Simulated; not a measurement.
**Ga3F2: a trial structure relaxed**

Where does Ga3F2 go from the start given, anti-tetradymite type (R-3m, No. 166)?

Method: DFT PBE, scalar-relativistic, plane waves, PAW.

2 further runs of the same task are left out: 2 set aside as unsound or not needed.

### Step 1. The starting structure

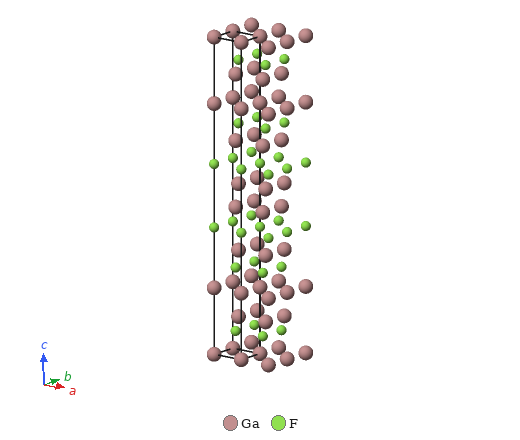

The starting structure, seen slightly off an axis (gallium pink, fluorine green). 2×2×1 cells are drawn. Atoms on the faces are drawn again on the opposite ones. The cell drawn here is the conventional one.

Coordinates:

```cif
data_structure
_symmetry_space_group_name_H-M 'P 1'
_symmetry_Int_Tables_number 1
_cell_length_a 7.9852
_cell_length_b 7.9852
_cell_length_c 7.9852
_cell_angle_alpha 24.166
_cell_angle_beta 24.166
_cell_angle_gamma 24.166
_cell_volume 75.00
loop_
_atom_site_label
_atom_site_type_symbol
_atom_site_fract_x
_atom_site_fract_y
_atom_site_fract_z
_atom_site_occupancy
Ga1 Ga 0.00000 0.00000 0.00000 1
Ga2 Ga 0.20950 0.20950 0.20950 1
Ga3 Ga 0.79050 0.79050 0.79050 1
F1 F 0.40000 0.40000 0.40000 1
F2 F 0.60000 0.60000 0.60000 1
```

### Step 2. Quick check of gap, pressure and forces

Contents of input.yaml:

```yaml
crystal:
  lattice:
    - [1.6715450777, 0.9650670005, 7.7484593356]
    - [-1.6715450777, 0.9650670005, 7.7484593356]
    - [0.0, -1.9301340011, 7.7484593356]
  atoms:
    - { symbol: Ga, position: [0.0, 0.0, 0.0] }
    - { symbol: Ga, position: [0.2095, 0.2095, 0.2095] }
    - { symbol: Ga, position: [0.7905, 0.7905, 0.7905] }
    - { symbol: F, position: [0.4, 0.4, 0.4] }
    - { symbol: F, position: [0.6, 0.6, 0.6] }
basis:
  ecutwfc: 420
kpoints:
  mp_grid: { grid: [6, 6, 6] }
hamiltonian:
  xc: pbe
scf:
  occupations: { method: gaussian, width: 0.1 }
  lower_state_search: "off"
output:
  forces: true
  stress: true
  eigenvalues: true
```

Command:

```bash
$ dft run input.yaml --threads 1 --pin off --max-ram 2560MiB --backend cpu --events-out ev --progress --plain --runs-dir out
```

Output, shortened:

```text
[...]
SCF converged after 7 iterations
Free energy (F): -12964.542449 eV
[...]
E sigma→0 (E₀):  -12964.539352 eV
Entropy (-TS):   -0.006193 eV (-1.239 meV/atom)
Fermi energy:    9.214004 eV
[...]
--- Forces (eV/Å), atoms counted from 1 ---
  atom   1  Ga     0.00000000     0.00000000     0.00000000
  atom   2  Ga     0.00000000     0.00000000    -0.71453758
  atom   3  Ga     0.00000000    -0.00000000     0.71453758
  atom   4  F      0.00000000     0.00000000    -0.14069380
  atom   5  F      0.00000000    -0.00000000     0.14069380
[...]
--- Stress (GPa, compression-positive) ---
        9.433409       0.000000       0.000000
        0.000000       9.433409      -0.000000
        0.000000      -0.000000      16.866424
  P = ⅓ Tr σ = 11.9111 GPa (119.111 kbar)
--- Band table (eV; the first three rows and the last of 32) ---
[...]
```

Wall time 2.2 s (1 thread of Intel Xeon 6975P-C (Granite Rapids), shared host); peak memory 0.38 GiB.

From the probe: pressure 11.9 GPa, largest force 0.71 eV/Å, gap on this mesh none (metal). With stress or forces this large, a rough relaxation on a coarse mesh goes ahead of the careful one.

(Continued in part 2 of 4.)
